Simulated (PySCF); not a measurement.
C2LaO2 (charge +3)

The calculation's input:

```
mol = gto.M(atom='''
La     0.00880     1.22871    -0.00000
C     -0.00156    -0.21838     2.36126
O     -0.00570    -0.79529     3.33020
C     -0.00156    -0.21838    -2.36126
O     -0.00570    -0.79529    -3.33020''',
    basis={'La': 'lcecp-1-SVP', 'C': 'def2-SVP', 'O': 'def2-SVP'},
    ecp={'La': 'lcecp-1-SVP'},
    charge=3, spin=0)
mf = dft.RKS(mol, xc='B88,P86')
mf.grids.atom_grid = (75, 302)  # f atoms: at least (60, 302), unpruned
mf = mf.density_fit()  # La AutoAux, C def2-universal-JKFIT, O def2-universal-JKFIT
mf.conv_tol = 1e-09; mf.max_cycle = 55
mf.kernel(dm0)
```

Launched as:

```sh
OMP_NUM_THREADS=2 python run.py
```

Core potentials replace the inner electrons of La.

The calculation used PySCF 2.14.0, RKS BP86, La lcecp-1-SVP with ECP46, C def2-SVP, O def2-SVP; non-relativistic Hamiltonian with scalar-relativistic core potentials where named; density fitting.

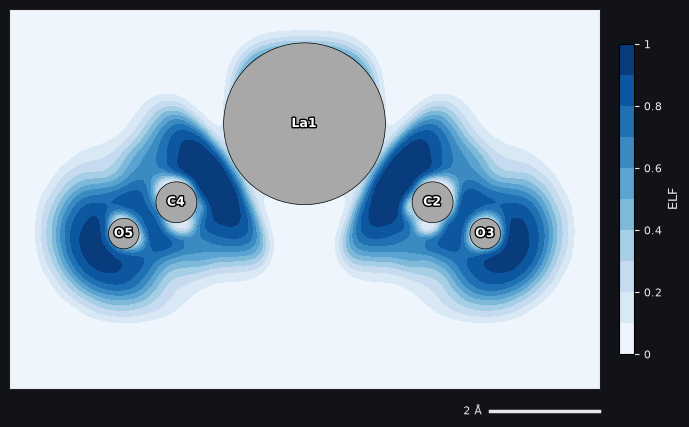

Figure 1. Electron localisation function on the molecular plane. Grey discs cover the atomic cores.

### What does the map show?

- The section cuts through La, C and O sites.
- C–O (1.13 Å): the ELF peaks at about 0.85 between the atoms; a short, multiple covalent bond.
- C–La (2.77 Å): the ELF peaks at about 1 in the valence shell of C, 0.8 Å from its nucleus, and drops to about 0.25 between the two atoms.
- The ELF also peaks beside O5 and O3, away from the bonds: lone-pair regions.

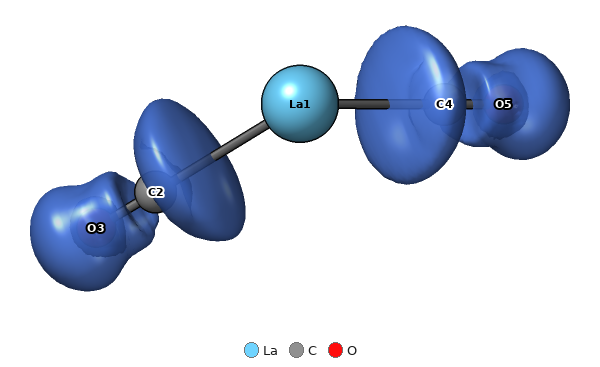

Figure 2. Isosurface of the ELF at 0.75 (blue), seen at an oblique angle. Only the valence region is drawn (cores and ρ < 0.01 e/Å³ removed).

### Identify the bonds, lone pairs and shells in this picture.

At this value the surface marks out two lobes of the valence shell of C pointing towards La and two regions on O in which the atom's valence shell and bonds are merged.

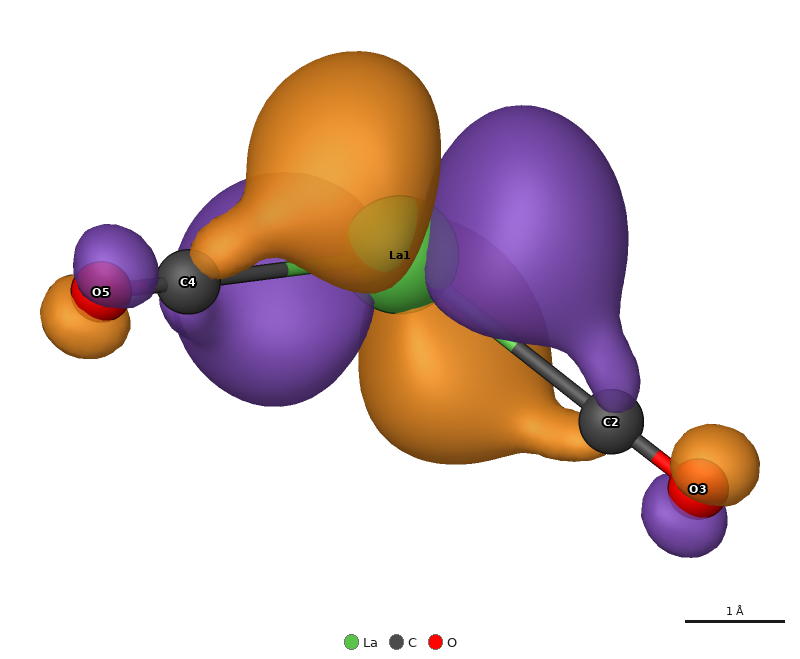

Figure 3. The LUMO at ±0.08 Å⁻³ᐟ² (orange and purple are the two phases), seen at an oblique angle.

### Describe this orbital and give its energy.

It lies mainly on La1 (about 90 %). Its energy is −20.23 eV.

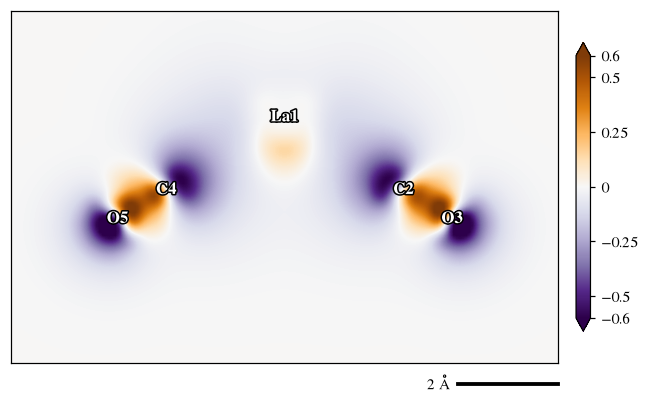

Figure 4. The HOMO−1 on the molecular plane (values in Å⁻³ᐟ²; the overall sign is arbitrary).

### Describe this orbital and give its energy.

It lies mainly on C2 (about 25 %), C4 (about 25 %), O3 (about 20 %), O5 (about 20 %) and La1 (about 15 %); it is symmetric in the molecular plane (an in-plane orbital: σ, lone-pair or in-plane π type). Its energy is −25.28 eV.

Run time: the PySCF run behind this (5 atoms in its input) needed 7.2 s of wall time on 2 threads of Arm Neoverse V1. The host was shared with other jobs.
